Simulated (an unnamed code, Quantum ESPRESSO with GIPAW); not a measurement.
# Telling kinds of oxygen apart in Sr₇Al₆Si₄O₂₄ glass

Aluminosilicate glass of composition Sr₇Al₆Si₄O₂₄, as a cell of 41 atoms that classical molecular dynamics quenched from the melt and PBE relaxed. Each point is one O atom, with its shielding from a GIPAW calculation (PBE, Quantum ESPRESSO) and its coupling from the field gradient by the unnamed code.

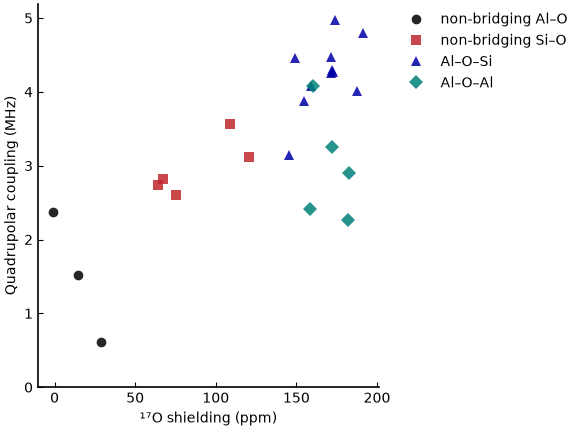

Oxygens bound to one Al and not bridging average 14.1 ppm and oxygens in Al–O–Al bridges 171.1 ppm. The two don't overlap on this axis. The coupling parts them too: 3.0 MHz on average for the second, 1.5 MHz for the first. Computed so, ¹⁷O couplings come out about 10 to 20 % above those measured in silica. Real glasses cool far more slowly; the model shows how kinds of atom differ, and its counts of them shouldn't be taken over.

Wall times in the study that this comes from, which may hold more runs than are used here (PBE, Sr7Al6Si4O24, 41 atoms), on shared hosts:

| program | run | k-mesh | cutoff | hardware | wall time |
| --- | --- | --- | --- | --- | --- |
| unnamed code | cell relaxation | 2×2×2 | 420 eV | 4 threads of Arm Neoverse V1 | 4.8 min |
| unnamed code | SCF and fields at the nuclei | 2×2×2 | 420 eV | 4 threads of Arm Neoverse V1 | 32 s |

Each time is that of one step. Some steps read the files of earlier runs, which need not all be listed here.

[This study's Quantum ESPRESSO runs used a patched development version (8.0dev).]
